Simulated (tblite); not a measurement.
# Geometry relaxation of C$_{3}$H$_{5}$FNa (charge +1) (part 1 of 2)

The run: geometry relaxation of C$_{3}$H$_{5}$FNa, charge +1. Method and program: GFN2-xTB geometry optimisation, gas phase (tblite 0.8.0).

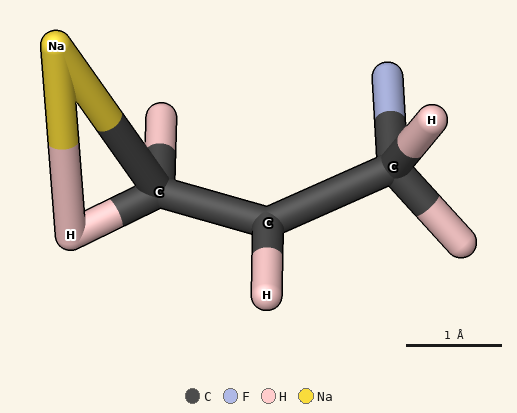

Fig. 1: The structure as given in the input (stick view, seen at a tilt). Sticks mark near contacts.

**Summary**

```csv
quantity,value
outcome,converged
total energy,−367.9158 eV
hardware,"1 CPU thread, shared host"
peak memory,0.34 GiB
```

**Input file**
```
{"job": {"kind": "relax", "xc": "GFN2-xTB", "basis": "xTB"}, "charge": 1, "multiplicity": 1}
C      1.318900     0.332400     0.319200
C      0.314300    -0.060600    -0.505100
C     -1.080100    -0.228800    -0.058000
F     -1.281500     0.114000     1.235300
H      1.091900     0.585600     1.379000
H      2.320100     0.430900    -0.040000
H      0.530200    -0.316000    -1.540400
H     -1.737700     0.436400    -0.671600
H     -1.424200    -1.270000    -0.222400
Na     1.589400     2.734800    -0.344600
```

The first line tells a small driver script what to run in tblite; the rest is the geometry in Å.

Command:
```bash
OMP_NUM_THREADS=1 python <driver script> task.json out
```

**The program's output**
```
step      E/eV     max force
  0    -367.25826    1.942
  1    -367.31258    1.481
  2    -367.33578    0.598
  3    -367.35034    0.509
  4    -367.37177    0.362
  5    -367.37664    0.192
  6    -367.38115    0.272
  7    -367.38711    0.415
  8    -367.39457    0.408
  9    -367.40301    0.275
 10    -367.41272    0.330
 11    -367.42315    0.389
 12    -367.43181    0.304
 13    -367.43816    0.206
 14    -367.44518    0.260
 15    -367.45571    0.370
 16    -367.46966    0.473
 17    -367.48704    0.518
 18    -367.50589    0.918
 19    -367.53469    0.547
 20    -367.57709    0.761
 21    -367.62007    0.748
 22    -367.64191    0.504
 23    -367.67387    0.636
 24    -367.70642    0.875
 25    -367.73355    0.499
 26    -367.74539    0.689
 27    -367.76255    0.349
 28    -367.77523    0.261
 29    -367.78331    0.253
 30    -367.78622    0.142
 31    -367.78745    0.092
 32    -367.78802    0.085
 33    -367.78857    0.077
 34    -367.78901    0.070
 35    -367.78943    0.064
 36    -367.78988    0.083
 37    -367.79043    0.077
 38    -367.79116    0.096
 39    -367.79240    0.144
 40    -367.79388    0.503
 41    -367.79793    0.222
 42    -367.80363    0.262
 43    -367.80928    0.453
 44    -367.81673    0.325
 45    -367.82539    0.270
 46    -367.85225    0.247
 47    -367.85942    0.274
 48    -367.86587    0.263
 49    -367.88138    0.286
 50    -367.89170    0.319
 51    -367.89888    0.239
 52    -367.90166    0.198
 53    -367.90295    0.125
 54    -367.90414    0.114
 55    -367.90566    0.129
 56    -367.90725    0.101
 57    -367.90844    0.097
 58    -367.90927    0.077
 59    -367.90994    0.072
 60    -367.91057    0.093
 61    -367.91114    0.105
 62    -367.91175    0.104
 63    -367.91246    0.088
 64    -367.91329    0.088
 65    -367.91399    0.063
 66    -367.91441    0.049
 67    -367.91457    0.033
 68    -367.91466    0.022
 69    -367.91475    0.026
 70    -367.91488    0.033
 71    -367.91507    0.038
 72    -367.91528    0.034
 73    -367.91542    0.030
 74    -367.91551    0.030
 75    -367.91557    0.027
 76    -367.91566    0.024
 77    -367.91574    0.020
 78    -367.91579    0.010
```

**Trajectory as extended XYZ (Å, eV, eV/Å), 47 of the 79 frames kept, from step=0 to step=78**
```
10
Properties=species:S:1:pos:R:3:forces:R:3 step=0 energy=-367.25826
C     1.3189    0.3324    0.3192   -1.7680   0.3940  -0.1410
C     0.3143   -0.0606   -0.5051    1.6080   0.6420   0.8790
C    -1.0801   -0.2288   -0.0580   -0.8600  -0.0840  -0.9310
F    -1.2815    0.1140    1.2353    0.1760   0.1070   0.2530
H     1.0919    0.5856    1.3790    0.2250  -0.5410  -0.7070
H     2.3201    0.4309   -0.0400    0.5470  -0.3340  -0.0540
H     0.5302   -0.3160   -1.5404   -0.1070  -0.1740   0.1400
H    -1.7377    0.4364   -0.6716    0.1720  -0.3380   0.2590
H    -1.4242   -1.2700   -0.2224    0.1030   0.2360   0.2460
Na    1.5894    2.7348   -0.3446   -0.0950   0.0930   0.0570
10
Properties=species:S:1:pos:R:3:forces:R:3 step=2 energy=-367.33578
C     1.2997    0.3494    0.3230    0.0870   0.4290  -0.4080
C     0.3316   -0.0524   -0.4982   -0.0940   0.1620   0.1150
C    -1.0937   -0.2294   -0.0759    0.1580   0.0520   0.0160
F    -1.2771    0.1161    1.2382    0.1320   0.0140  -0.2020
H     1.0962    0.5719    1.3638   -0.0070  -0.2970   0.0540
H     2.3271    0.4215   -0.0385   -0.0680  -0.3030   0.1800
H     0.5282   -0.3198   -1.5343    0.0260  -0.1220   0.1270
H    -1.7355    0.4299   -0.6672   -0.1580   0.0040  -0.0730
H    -1.4220   -1.2657   -0.2164    0.0180  -0.0310   0.1360
Na    1.5868    2.7373   -0.3430   -0.0940   0.0910   0.0550
10
Properties=species:S:1:pos:R:3:forces:R:3 step=3 energy=-367.35034
C     1.3022    0.3622    0.3181   -0.2510   0.2360  -0.3750
C     0.3290   -0.0493   -0.4978    0.1450   0.2210   0.1360
C    -1.0922   -0.2284   -0.0785    0.0750   0.0400   0.0550
F    -1.2738    0.1166    1.2346    0.1060   0.0450  -0.1250
H     1.0967    0.5637    1.3620    0.0020  -0.2310   0.0760
H     2.3260    0.4139   -0.0345    0.1030  -0.2590   0.0880
H     0.5284   -0.3227   -1.5302    0.0290  -0.1200   0.0650
H    -1.7383    0.4290   -0.6680   -0.1480  -0.0050  -0.0800
H    -1.4212   -1.2657   -0.2127    0.0340  -0.0270   0.1050
Na    1.5845    2.7394   -0.3416   -0.0950   0.1000   0.0540
10
Properties=species:S:1:pos:R:3:forces:R:3 step=5 energy=-367.37664
C     1.2981    0.4056    0.3006   -0.0930  -0.1680   0.0120
C     0.3271   -0.0330   -0.4997    0.0830   0.1140  -0.0860
C    -1.0894   -0.2236   -0.0849   -0.0470   0.0530   0.0530
F    -1.2611    0.1224    1.2242    0.0140   0.1380   0.0940
H     1.0987    0.5320    1.3576   -0.0190  -0.0060   0.0610
H     2.3313    0.3819   -0.0220    0.0790  -0.1110  -0.0170
H     0.5303   -0.3360   -1.5177    0.0580  -0.0830  -0.1400
H    -1.7511    0.4243   -0.6729   -0.0780  -0.0600  -0.0470
H    -1.4160   -1.2657   -0.1985    0.0950   0.0040   0.0180
Na    1.5733    2.7508   -0.3352   -0.0940   0.1180   0.0510
10
Properties=species:S:1:pos:R:3:forces:R:3 step=7 energy=-367.38711
C     1.2950    0.4111    0.2954    0.2950  -0.2060   0.2060
C     0.3283   -0.0180   -0.5102   -0.1850  -0.1140  -0.1650
C    -1.0905   -0.2162   -0.0835    0.0370   0.0750  -0.0540
F    -1.2539    0.1373    1.2265    0.0080   0.1240  -0.0250
H     1.0977    0.5172    1.3601   -0.0210   0.0450  -0.1080
H     2.3376    0.3576   -0.0168   -0.1290  -0.0400   0.0240
H     0.5362   -0.3487   -1.5234    0.0090   0.0310  -0.0190
H    -1.7639    0.4169   -0.6789   -0.0300  -0.0800   0.0410
H    -1.4050   -1.2650   -0.1901    0.1140   0.0660   0.0460
Na    1.5597    2.7664   -0.3275   -0.0970   0.0990   0.0550
10
Properties=species:S:1:pos:R:3:forces:R:3 step=8 energy=-367.39457
C     1.2959    0.4040    0.2950    0.3220  -0.1930   0.1610
C     0.3284   -0.0085   -0.5203   -0.1980  -0.2080  -0.0750
C    -1.0908   -0.2089   -0.0823    0.0890   0.0600  -0.1170
F    -1.2491    0.1524    1.2286    0.0190   0.1010  -0.1470
H     1.0960    0.5098    1.3612   -0.0180   0.0420  -0.1790
H     2.3404    0.3397   -0.0136   -0.1730  -0.0230   0.0410
H     0.5412   -0.3572   -1.5305   -0.0400   0.1130   0.0900
H    -1.7743    0.4093   -0.6827   -0.0110  -0.0650   0.0850
H    -1.3934   -1.2629   -0.1835    0.1090   0.0960   0.0810
Na    1.5469    2.7809   -0.3204   -0.1000   0.0760   0.0600
10
Properties=species:S:1:pos:R:3:forces:R:3 step=10 energy=-367.41272
C     1.3036    0.3702    0.2958   -0.0340  -0.0760  -0.1270
C     0.3274    0.0050   -0.5422    0.0760  -0.2260   0.2280
C    -1.0871   -0.1882   -0.0849    0.0940  -0.0280  -0.1200
F    -1.2359    0.1968    1.2241    0.0380   0.0820  -0.2860
H     1.0906    0.4946    1.3556   -0.0010   0.0010  -0.1420
H     2.3427    0.2936   -0.0050   -0.0080  -0.0480   0.0100
H     0.5506   -0.3705   -1.5438   -0.1180   0.2050   0.1740
H    -1.8011    0.3878   -0.6876    0.0210   0.0210   0.0660
H    -1.3582   -1.2521   -0.1619    0.0420   0.0530   0.1250
Na    1.5086    2.8215   -0.2986   -0.1080   0.0150   0.0720
10
Properties=species:S:1:pos:R:3:forces:R:3 step=12 energy=-367.43181
C     1.3124    0.3332    0.2905   -0.1840   0.0600  -0.1740
C     0.3298    0.0047   -0.5545    0.2140  -0.0820   0.2000
C    -1.0781   -0.1669   -0.0970   -0.0490  -0.1130   0.0290
F    -1.2174    0.2549    1.1997   -0.0040   0.1430  -0.1040
H     1.0850    0.4744    1.3388    0.0170   0.0000   0.0730
H     2.3462    0.2345    0.0058    0.1800  -0.0660  -0.0670
H     0.5528   -0.3725   -1.5469   -0.0910   0.1120  -0.0570
H    -1.8299    0.3644   -0.6898    0.1020   0.0760  -0.0790
H    -1.3153   -1.2373   -0.1271   -0.0760  -0.0970   0.0970
Na    1.4558    2.8695   -0.2678   -0.1100  -0.0330   0.0830
10
Properties=species:S:1:pos:R:3:forces:R:3 step=14 energy=-367.44518
C     1.3196    0.3116    0.2813    0.1420   0.0800   0.1020
C     0.3370   -0.0045   -0.5581   -0.0470  -0.0080  -0.1240
C    -1.0732   -0.1569   -0.1062   -0.0490  -0.0830   0.1030
F    -1.2028    0.3137    1.1724   -0.0720   0.1650   0.0860
H     1.0822    0.4565    1.3275    0.0740   0.0040   0.0890
H     2.3574    0.1806    0.0113    0.0450   0.0000  -0.0630
H     0.5481   -0.3664   -1.5530   -0.0270  -0.0010  -0.2070
H    -1.8447    0.3496   -0.6974    0.2060   0.0090  -0.1590
H    -1.2863   -1.2320   -0.0904   -0.1670  -0.1120   0.0840
Na    1.4038    2.9065   -0.2359   -0.1070  -0.0550   0.0900
10
Properties=species:S:1:pos:R:3:forces:R:3 step=15 energy=-367.45571
C     1.3279    0.2938    0.2757    0.2910   0.0410   0.2250
C     0.3438   -0.0142   -0.5616   -0.2080   0.0330  -0.2870
C    -1.0706   -0.1527   -0.1099    0.0180  -0.0270   0.1280
F    -1.1941    0.3664    1.1520   -0.1030   0.1200   0.1130
H     1.0823    0.4445    1.3218    0.1370  -0.0250   0.0260
H     2.3685    0.1394    0.0125   -0.0960   0.0690  -0.0360
H     0.5423   -0.3590   -1.5648    0.0100  -0.0590  -0.1920
H    -1.8484    0.3391   -0.7084    0.2720  -0.0750  -0.1710
H    -1.2692   -1.2317   -0.0584   -0.2150  -0.0190   0.1000
Na    1.3587    2.9332   -0.2074   -0.1050  -0.0580   0.0930
10
Properties=species:S:1:pos:R:3:forces:R:3 step=17 energy=-367.48704
C     1.3578    0.2304    0.2642    0.1370  -0.1740   0.1100
C     0.3623   -0.0454   -0.5779   -0.2590   0.1290  -0.2720
C    -1.0601   -0.1450   -0.1095    0.1730   0.1580   0.1310
F    -1.1776    0.5313    1.0915   -0.0790  -0.1690  -0.1050
H     1.0941    0.4124    1.3077    0.2770  -0.1810  -0.1410
H     2.3983    0.0284    0.0094   -0.3000   0.2290   0.0170
H     0.5222   -0.3341   -1.6122    0.0800  -0.1650   0.0980
H    -1.8342    0.3040   -0.7530    0.3450  -0.2900  -0.0830
H    -1.2374   -1.2292    0.0455   -0.2710   0.4150   0.1520
Na    1.2156    3.0060   -0.1143   -0.1030   0.0460   0.0940
10
Properties=species:S:1:pos:R:3:forces:R:3 step=19 energy=-367.53469
C     1.3793    0.1787    0.2584   -0.3890  -0.2030  -0.3070
C     0.3715   -0.0681   -0.5925    0.0610   0.1490   0.1820
C    -1.0472   -0.1433   -0.0942    0.2430   0.2920  -0.2410
F    -1.1784    0.6376    1.0416    0.0280  -0.2450  -0.0740
H     1.1236    0.3883    1.2979    0.2330  -0.3040  -0.1210
H     2.4096   -0.0225   -0.0014   -0.0570   0.2150  -0.0440
H     0.5054   -0.3160   -1.6486    0.1030  -0.2070   0.3900
H    -1.7829    0.2708   -0.7956    0.0840  -0.2830  -0.0540
H    -1.2493   -1.2110    0.1278   -0.1830   0.4840   0.1760
Na    1.1096    3.0443   -0.0418   -0.1210   0.1020   0.0930
10
Properties=species:S:1:pos:R:3:forces:R:3 step=20 energy=-367.57709
C     1.3855    0.1581    0.2494   -0.4700  -0.2110  -0.5600
C     0.3715   -0.0650   -0.6069    0.4080   0.0570   0.5510
C    -1.0349   -0.1305   -0.0899    0.0640   0.1090  -0.3490
F    -1.1749    0.6873    1.0139    0.0530  -0.1160  -0.0250
H     1.1472    0.3565    1.2880    0.0950  -0.2390   0.0510
H     2.4111   -0.0535   -0.0033    0.0660   0.2130  -0.1440
H     0.5036   -0.3220   -1.6582    0.0860  -0.1730   0.3290
H    -1.7565    0.2401   -0.8210   -0.1260  -0.1360  -0.0620
H    -1.2582   -1.1843    0.1786   -0.0490   0.4740   0.1160
Na    1.0468    3.0720    0.0010   -0.1270   0.0200   0.0940
10
Properties=species:S:1:pos:R:3:forces:R:3 step=22 energy=-367.64191
C     1.3986    0.1110    0.2186    0.0510  -0.0350   0.0520
C     0.3811   -0.0653   -0.6213    0.2250  -0.2050   0.2230
C    -1.0116   -0.0981   -0.1004   -0.2300  -0.0640   0.0240
F    -1.1594    0.7962    0.9480    0.0270   0.1060  -0.1700
H     1.1934    0.2763    1.2652   -0.0750  -0.0790   0.2140
H     2.4171   -0.1219   -0.0129    0.2810   0.1980  -0.3680
H     0.5045   -0.3421   -1.6616    0.0830  -0.1240   0.0690
H    -1.7233    0.1705   -0.8726   -0.3590   0.1450  -0.0810
H    -1.2621   -1.1030    0.2907    0.1150   0.2550  -0.0520
Na    0.9028    3.1350    0.0978   -0.1190  -0.1970   0.0890
10
Properties=species:S:1:pos:R:3:forces:R:3 step=24 energy=-367.70642
C     1.4322    0.0153    0.1975    0.6050   0.1430   0.6160
C     0.4078   -0.1114   -0.6170   -0.5980  -0.1110  -0.3810
C    -0.9995   -0.0621   -0.1134   -0.0660   0.0730   0.0320
F    -1.1395    0.9609    0.8290   -0.0110   0.1650  -0.3760
H     1.2428    0.1847    1.2488    0.0220  -0.0750   0.1980
H     2.4524   -0.1909   -0.0649    0.1110   0.1410  -0.2700
H     0.5041   -0.3565   -1.6641    0.1430  -0.1720  -0.0810
H    -1.7041    0.0965   -0.9371   -0.1020   0.1710   0.2980
H    -1.2503   -0.9775    0.4345   -0.0140  -0.0920  -0.1040
Na    0.6954    3.1997    0.2381   -0.0900  -0.2440   0.0670
10
Properties=species:S:1:pos:R:3:forces:R:3 step=25 energy=-367.73355
C     1.4558   -0.0363    0.1950    0.3600   0.1550   0.3090
C     0.4164   -0.1417   -0.6122   -0.3750   0.0450  -0.2940
C    -0.9960   -0.0439   -0.1198    0.0280  -0.0320   0.1300
F    -1.1312    1.0502    0.7529   -0.0230   0.0630  -0.4530
H     1.2712    0.1361    1.2482    0.1230  -0.0980   0.1450
H     2.4781   -0.2157   -0.1051   -0.1510   0.1000  -0.0930
H     0.5061   -0.3662   -1.6659    0.1540  -0.1700  -0.0350
H    -1.6930    0.0637   -0.9644   -0.0120   0.1560   0.4650
H    -1.2492   -0.9097    0.5080   -0.0570  -0.0330  -0.2200
Na    0.5830    3.2222    0.3149   -0.0460  -0.1870   0.0460
10
Properties=species:S:1:pos:R:3:forces:R:3 step=27 energy=-367.76255
C     1.4697   -0.0397    0.2011   -0.1270   0.0470  -0.1150
C     0.4154   -0.1556   -0.6045    0.2230   0.1190   0.0070
C    -0.9971   -0.0407   -0.1224    0.1290  -0.0480   0.0460
F    -1.1320    1.0765    0.7037   -0.0430   0.2680  -0.1420
H     1.2911    0.1092    1.2627    0.1950  -0.0590  -0.0150
H     2.4892   -0.1962   -0.1395   -0.3280   0.0770   0.0900
H     0.5163   -0.3836   -1.6568    0.1230  -0.1310  -0.0300
H    -1.6932    0.0652   -0.9591   -0.0790   0.0680   0.2100
H    -1.2639   -0.8796    0.5233   -0.0890  -0.2250  -0.0870
Na    0.5457    3.2031    0.3430   -0.0040  -0.1150   0.0350
10
Properties=species:S:1:pos:R:3:forces:R:3 step=29 energy=-367.78331
C     1.4698   -0.0207    0.2022   -0.2210  -0.0980  -0.0750
C     0.4204   -0.1497   -0.6069    0.0760   0.0150   0.1020
C    -0.9919   -0.0429   -0.1197   -0.0610   0.0040   0.0220
F    -1.1346    1.0975    0.6787    0.0070   0.0480  -0.0090
H     1.3104    0.0936    1.2702    0.0990   0.0480  -0.0330
H     2.4759   -0.1831   -0.1464   -0.0080   0.0650   0.0100
H     0.5298   -0.4022   -1.6544    0.0810  -0.0350   0.0180
H    -1.7002    0.0747   -0.9417   -0.0500  -0.0330   0.0280
H    -1.2775   -0.8908    0.5184    0.0620   0.0470  -0.0930
Na    0.5392    3.1824    0.3510    0.0150  -0.0610   0.0310
10
Properties=species:S:1:pos:R:3:forces:R:3 step=31 energy=-367.78745
C     1.4667   -0.0298    0.2040   -0.0200   0.0020  -0.0140
C     0.4213   -0.1509   -0.6057   -0.0870  -0.0270  -0.0120
C    -0.9925   -0.0372   -0.1221   -0.0490   0.0180  -0.0160
F    -1.1338    1.1121    0.6650    0.0190   0.0150   0.0150
H     1.3219    0.0872    1.2728    0.0510   0.0540  -0.0110
H     2.4722   -0.1724   -0.1548    0.0080   0.0010   0.0280
H     0.5423   -0.4151   -1.6495    0.0250   0.0070   0.0120
H    -1.7119    0.0729   -0.9344   -0.0010  -0.0260  -0.0490
H    -1.2750   -0.8817    0.5162    0.0350  -0.0010   0.0160
Na    0.5299    3.1736    0.3602    0.0180  -0.0440   0.0310
10
Properties=species:S:1:pos:R:3:forces:R:3 step=32 energy=-367.78802
C     1.4653   -0.0328    0.2035    0.0290   0.0320   0.0090
C     0.4198   -0.1519   -0.6056   -0.0750  -0.0250  -0.0300
C    -0.9937   -0.0357   -0.1228   -0.0290   0.0120  -0.0100
F    -1.1333    1.1150    0.6633    0.0140   0.0060   0.0010
H     1.3250    0.0876    1.2726    0.0330   0.0480  -0.0090
H     2.4719   -0.1709   -0.1555   -0.0080  -0.0130   0.0230
H     0.5447   -0.4166   -1.6487    0.0070   0.0080   0.0050
H    -1.7131    0.0712   -0.9350   -0.0060  -0.0140  -0.0500
H    -1.2736   -0.8792    0.5168    0.0180  -0.0120   0.0320
Na    0.5281    3.1720    0.3628    0.0180  -0.0420   0.0310
10
Properties=species:S:1:pos:R:3:forces:R:3 step=34 energy=-367.78901
C     1.4627   -0.0323    0.2020    0.0520   0.0400   0.0230
C     0.4154   -0.1548   -0.6048    0.0220   0.0070  -0.0170
C    -0.9974   -0.0352   -0.1232    0.0160  -0.0080  -0.0070
F    -1.1327    1.1173    0.6613   -0.0060  -0.0080  -0.0160
H     1.3321    0.0928    1.2716   -0.0100   0.0410  -0.0020
H     2.4706   -0.1681   -0.1547   -0.0250  -0.0230  -0.0090
H     0.5470   -0.4166   -1.6475   -0.0230  -0.0090  -0.0060
H    -1.7126    0.0695   -0.9391   -0.0310  -0.0050  -0.0270
H    -1.2732   -0.8786    0.5184   -0.0110  -0.0010   0.0280
Na    0.5293    3.1647    0.3675    0.0170  -0.0340   0.0320
10
Properties=species:S:1:pos:R:3:forces:R:3 step=36 energy=-367.78988
C     1.4627   -0.0251    0.2016   -0.0050  -0.0050  -0.0040
C     0.4136   -0.1579   -0.6029    0.0700   0.0430   0.0140
C    -1.0003   -0.0374   -0.1241    0.0300  -0.0120  -0.0180
F    -1.1335    1.1176    0.6569   -0.0200  -0.0030  -0.0050
H     1.3389    0.1012    1.2717   -0.0370   0.0430   0.0030
H     2.4689   -0.1644   -0.1562    0.0020  -0.0150  -0.0310
H     0.5468   -0.4168   -1.6461   -0.0230  -0.0290  -0.0050
H    -1.7124    0.0693   -0.9443   -0.0160  -0.0270   0.0180
H    -1.2768   -0.8793    0.5210   -0.0170   0.0260  -0.0050
Na    0.5332    3.1515    0.3739    0.0150  -0.0210   0.0330
10
Properties=species:S:1:pos:R:3:forces:R:3 step=37 energy=-367.79043
C     1.4637   -0.0212    0.2018   -0.0370  -0.0230  -0.0240
C     0.4140   -0.1592   -0.6017    0.0550   0.0500   0.0200
C    -1.0013   -0.0384   -0.1256    0.0230  -0.0040  -0.0130
F    -1.1344    1.1192    0.6520   -0.0210   0.0040  -0.0020
H     1.3430    0.1067    1.2722   -0.0430   0.0430  -0.0020
H     2.4680   -0.1621   -0.1592    0.0230  -0.0130  -0.0280
H     0.5468   -0.4188   -1.6448   -0.0140  -0.0350  -0.0010
H    -1.7134    0.0679   -0.9473    0.0120  -0.0400   0.0430
H    -1.2795   -0.8774    0.5235   -0.0100   0.0340  -0.0260
Na    0.5343    3.1419    0.3805    0.0120  -0.0150   0.0340
10
Properties=species:S:1:pos:R:3:forces:R:3 step=39 energy=-367.79240
C     1.4685   -0.0176    0.2012   -0.0550  -0.0080  -0.0590
C     0.4173   -0.1623   -0.5990   -0.0450   0.0210   0.0080
C    -1.0023   -0.0369   -0.1324   -0.0090   0.0290   0.0550
F    -1.1372    1.1380    0.6254    0.0060   0.0070  -0.0430
H     1.3591    0.1225    1.2728   -0.0490   0.0280  -0.0490
H     2.4671   -0.1583   -0.1757    0.0390  -0.0210   0.0220
H     0.5489   -0.4332   -1.6399    0.0030  -0.0250   0.0130
H    -1.7178    0.0541   -0.9565    0.0980  -0.0430   0.0960
H    -1.2869   -0.8583    0.5387    0.0270   0.0430  -0.0780
Na    0.5245    3.1107    0.4168   -0.0160  -0.0320   0.0360
```

Time and hardware: the GFN2-xTB geometry optimisation behind this (10 atoms in its input) needed 0.45 s of wall time on one thread of Arm Neoverse N1. The machine was shared, so the time is rough.
